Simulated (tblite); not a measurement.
Frequency calculation of C2H11NOSi4

C2H11NOSi4, computed with GFN2-xTB harmonic vibrations, gas phase (tblite 0.8.0).

It belongs to a series of runs on one base structure; here: H on Si replaced by NHCHO.

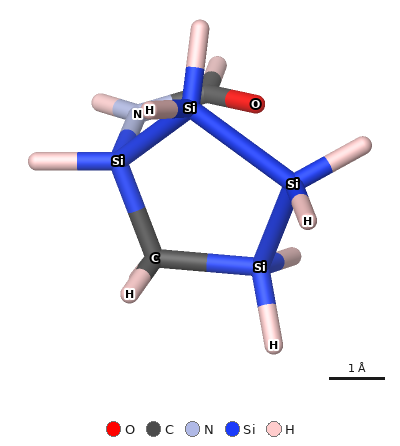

Fig. 1: The structure as given in the input (stick view, seen at a tilt).

### The input
```
{"job": {"kind": "ir", "xc": "GFN2-xTB", "basis": "xTB"}, "charge": 0, "multiplicity": 1}
O      0.843045     0.516095     1.577548
C      1.948804     0.271861     1.132406
N      2.194435     0.119203    -0.160914
Si     0.808519     0.240974    -1.287630
C     -0.133783    -1.408440    -1.076232
Si    -1.218560    -1.519605     0.514217
Si    -2.018257     0.633722     0.867955
Si    -0.581972     1.909133    -0.458076
H      2.822473     0.170303     1.801316
H      3.140232    -0.077085    -0.441287
H      1.583033     0.215428    -2.542793
H      0.560388    -2.249012    -1.096638
H     -0.785009    -1.539630    -1.941305
H     -2.231628    -2.555427     0.233308
H     -0.393204    -2.103827     1.577528
H     -3.428249     0.764721     0.436829
H     -2.074380     1.029948     2.277481
H     -1.223966     2.597838    -1.599756
H      0.178275     2.993050     0.178580
```

The first line tells a small driver script what to run in tblite; the rest is the geometry in Å.

Launch command:
```bash
OMP_NUM_THREADS=1 python <driver script> task.json out
```

### Log
```
mode    cm-1     km/mol
  1      45.0      5.63
  2      70.5      0.35
  3      92.1      0.13
  4     125.0      3.65
  5     159.3      4.87
  6     175.5     10.83
  7     209.7      6.96
  8     253.5     18.81
  9     304.1      9.92
 10     349.3     57.79
 11     374.9      2.14
 12     408.1     23.75
 13     421.8     20.26
 14     427.9      7.95
 15     450.3      4.51
 16     484.6    125.80
 17     492.1      5.53
 18     514.2      7.00
 19     536.6     11.68
 20     569.3    135.68
 21     576.1     72.52
 22     602.9     17.11
 23     629.0    208.25
 24     642.5    259.99
 25     668.6     44.91
 26     695.7     82.98
 27     723.5    469.84
 28     768.2    130.56
 29     778.0    146.06
 30     823.2    126.74
 31     838.7    393.65
 32     857.1    114.62
 33     932.2      9.22
 34    1003.5      1.02
 35    1116.2     46.23
 36    1173.7      3.67
 37    1358.4     85.90
 38    1384.9     93.33
 39    1464.0      0.36
 40    1705.6    351.93
 41    2085.5     40.63
 42    2096.2    516.15
 43    2132.8    508.57
 44    2137.8    368.75
 45    2180.8    294.63
 46    2211.0    190.10
 47    2218.1    438.99
 48    2782.9    190.44
 49    2964.2     42.12
 50    2974.6     17.05
 51    3477.9      2.55
```

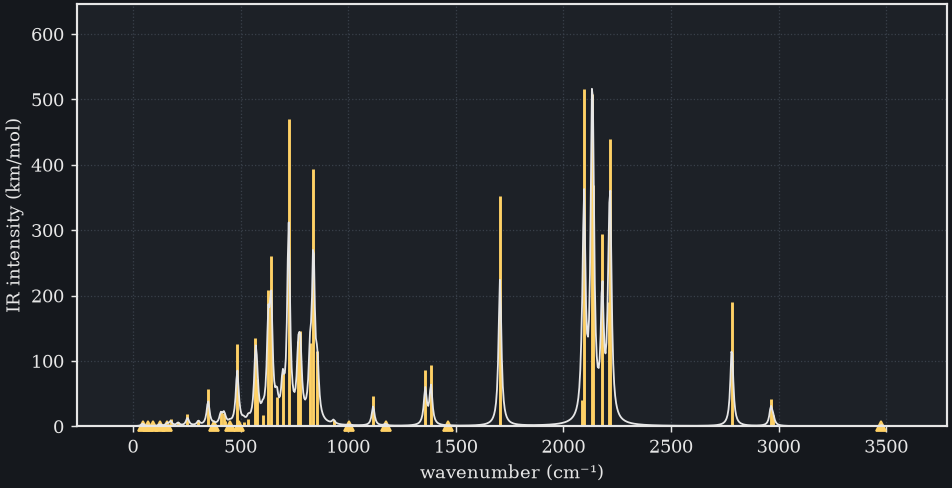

Fig. 2: Harmonic infrared spectrum, unscaled: sticks (degenerate modes added up, dark ones marked on the axis) with a Lorentzian envelope of 16 cm⁻¹ full width, scaled to the tallest stick. 51 modes from 45 to 3478 cm⁻¹, none imaginary. The strongest line is at 2096 cm⁻¹ (516 km/mol).

### Key numbers

```csv
quantity,value
outcome,converged
total energy,−647.1938 eV
zero-point energy,75.0060 kcal/mol
hardware,"1 CPU thread, shared host"
wall time,1.2 s
peak memory,0.18 GiB
```

Hardware used: one thread of Arm Neoverse V1. The machine was shared with other jobs.
